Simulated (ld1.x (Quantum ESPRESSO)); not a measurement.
# Pseudopotential generation for cadmium: TM, LDA (PW92)

Aim: build the potential from the settings below, then test how well it stands in for the atom: other configurations, scattering, ghost states and the plane-wave cutoff that it needs.

Method: ld1.x (Quantum ESPRESSO) 7.5, LDA (PW92), scalar-relativistic.

## (1) The atom and the settings

The settings as typed:

```json
{
  "element": "cadmium (Cd, Z = 48)",
  "type": "norm-conserving Troullier–Martins (Kleinman–Bylander form)",
  "frozen core": "[Kr]",
  "valence charge": "12",
  "reference configuration": "4d10 5s2 5p0",
  "partial waves": "5s (bound): rc 2.00 bohr; 5p (bound, empty): rc 2.65 bohr; 4d (bound): rc 1.35 bohr",
  "local potential": "the d channel",
  "core correction": "a·sin(br)/r model core inside 0.60 bohr"
}
```

## (2) Generating the potential

Cd.in reads:

```
 &input
   title='Cd', zed=48., rel=1, dft='PW', iswitch=3,
   config='[Kr] 4d10 5s2 5p0',
   nld=3, rlderiv=2.90, eminld=-3.0, emaxld=5.0, deld=0.02
 /
 &inputp
   pseudotype=2, tm=.true., lloc=2,
   nlcc=.true., rcore=0.60,
   file_pseudopw='Cd.UPF', file_wfcaegen='ae.wfc', file_wfcncgen='nc.wfc', file_beta='beta', file_chi='chi'
 /
3
5S  1  0   2.00   0.00  2.00  2.00  0.0
5P  2  1   0.00   0.00  2.65  2.65  0.0
4D  3  2  10.00   0.00  1.35  1.35  0.0
 &test
   configts(1)='4d10 5s2 5p0'
 /
```

Command:

```console
$ ld1.x < Cd.in > Cd.out
```

Output in Cd.out (without the banner and most projector matrices):

```text
     Program LD1 v.7.5
     --------------------------- All-electron run ----------------------------

     Cd
     scalar relativistic calculation

     atomic number is 48.00
     dft =PW   lsd =0 sic =0 latt =0  beta=0.20 tr2=1.0E-14
     Exchange-correlation= PW
                           (   1   4   0   0   0   0   0)
     mesh =1239 r(mesh) =  99.86297 a.u. xmin = -7.00 dx = 0.01250
     1 Ry =  13.60569312 eV, c = 137.03599908

     n l     nl                  e(Ry)          e(Ha)          e(eV)
     1 0     1S 1( 2.00)     -1947.2309      -973.6155    -26493.4263
     2 0     2S 1( 2.00)      -289.1565      -144.5783     -3934.1749
     2 1     2P 1( 6.00)      -259.6245      -129.8122     -3532.3707
     3 0     3S 1( 2.00)       -53.8558       -26.9279      -732.7459
     3 1     3P 1( 6.00)       -44.1678       -22.0839      -600.9339
     4 0     4S 1( 2.00)        -7.7794        -3.8897      -105.8447
     4 1     4P 1( 6.00)        -4.9236        -2.4618       -66.9889
     3 2     3D 1(10.00)       -28.9583       -14.4792      -393.9978
     4 2     4D 1(10.00)        -0.8745        -0.4373       -11.8986
     5 0     5S 1( 2.00)        -0.4377        -0.2188        -5.9551
     5 1     5P 1( 0.00)        -0.0974        -0.0487        -1.3257

     final scf error:  2.4E-15 reached in  26 iterations

     Etot =  -11179.222207 Ry,   -5589.611104 Ha, -152101.066705 eV

     Ekin =   11629.846639 Ry,    5814.923319 Ha,  158232.124437 eV
     Encl =  -27039.616943 Ry,  -13519.808471 Ha, -367892.730286 eV
     Eh   =    4528.955143 Ry,    2264.477571 Ha,   61619.573839 eV
     Exc  =    -298.407046 Ry,    -149.203523 Ha,   -4060.034694 eV

     normalization and overlap integrals

     s(1S/1S) =  1.000000  <r> =   0.0304  <r2> =    0.0013  r(max) =   0.0198
     s(2S/2S) =  1.000000  <r> =   0.1318  <r2> =    0.0205  r(max) =   0.1112
     s(2P/2P) =  1.000000  <r> =   0.1149  <r2> =    0.0161  r(max) =   0.0888
     s(3S/3S) =  1.000000  <r> =   0.3590  <r2> =    0.1474  r(max) =   0.3259
     s(3P/3P) =  1.000000  <r> =   0.3576  <r2> =    0.1484  r(max) =   0.3178
     s(4S/4S) =  1.000000  <r> =   0.8785  <r2> =    0.8751  r(max) =   0.7916
     s(4P/4P) =  1.000000  <r> =   0.9598  <r2> =    1.0568  r(max) =   0.8427
     s(3D/3D) =  1.000000  <r> =   0.3350  <r2> =    0.1335  r(max) =   0.2668
     s(4D/4D) =  1.000000  <r> =   1.2923  <r2> =    2.0439  r(max) =   0.9790
     s(5S/5S) =  1.000000  <r> =   2.8669  <r2> =    9.5132  r(max) =   2.3194
     s(5P/5P) =  1.000000  <r> =   4.3464  <r2> =   22.7000  r(max) =   3.2505

     ------------------------ End of All-electron run ------------------------

     --------------------- Generating NC pseudopotential ---------------------

      Generating local pot.: lloc=2, matching radius rcloc =   1.3500

      Computing core charge for nlcc:

       r > 0.60 : true rho core
       r < 0.60 : rho core = a sin(br)/r    a=  34.91  b=   3.93

      Integrated core pseudo-charge :  13.37

      Wfc   5S  rcut= 2.021  Using Troullier-Martins method

      Wfc   5P  rcut= 2.661  Using Troullier-Martins method

     ------------------- End of pseudopotential generation -------------------

     [... the all-electron block is printed once more ...]


     Computing logarithmic derivative in   2.88657
     Computing logarithmic derivative in   2.88657
     Computing the partial wave expansion
     R is outside the sphere for l=    0 j= 0.00
     R is outside the sphere for l=    1 j= 0.00
       no projector for channel:   2

     ---------------------- Testing the pseudopotential ----------------------

     Cd
     scalar relativistic calculation

     atomic number is 48.00   valence charge is 12.00
     dft =PW   lsd =0 sic =0 latt =0  beta=0.20 tr2=1.0E-14
     mesh =1239 r(mesh) =  99.86297 xmin = -7.00 dx = 0.01250

     n l     nl             e AE (Ry)        e PS (Ry)    De AE-PS (Ry)
     3 2     4D   1(10.00)       -0.87453       -0.87454        0.00001
     1 0     5S   1( 2.00)       -0.43769       -0.43769        0.00000
     2 1     5P   1( 0.00)       -0.09743       -0.09743       -0.00000

     eps = 5.5E-15  iter = 17

     Etot =  -11179.222207 Ry,   -5589.611104 Ha, -152101.066705 eV
     Etotps =  -122.664017 Ry,     -61.332009 Ha,   -1668.928974 eV

     Ekin =      77.777992 Ry,      38.888996 Ha,    1058.223485 eV
     Encl =    -241.236892 Ry,    -120.618446 Ha,   -3282.195117 eV
     Ehrt =      87.005621 Ry,      43.502810 Ha,    1183.771778 eV
     Ecxc =     -47.295368 Ry,     -23.647684 Ha,    -643.486258 eV
     (Ecc =     -28.168598 Ry,     -14.084299 Ha,    -383.253294 eV)
     Epseu=       1.084630 Ry,       0.542315 Ha,      14.757139 eV

     ---------------------- End of pseudopotential test ----------------------
```

Run time: 1.4 s. Hardware: 1 thread of Neoverse-V2, shared host. This counts the later configuration tests of the new file too.

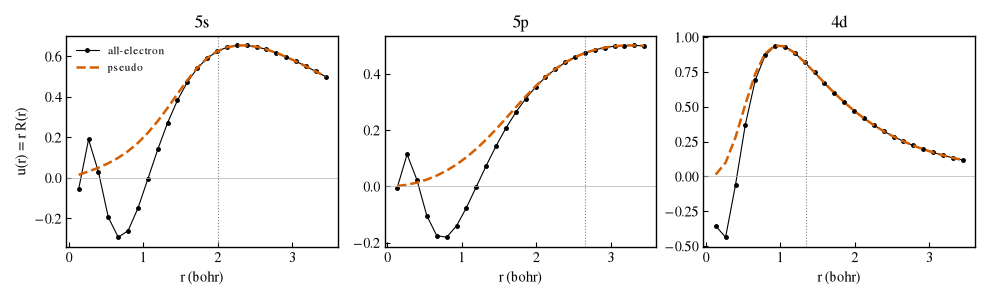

All-electron and pseudo partial waves (5s, 5p, 4d), with the matching radii dotted. The curves join 26 sampled radii, too few to resolve the innermost nodes.

(Part 1 of 2 ends here.)
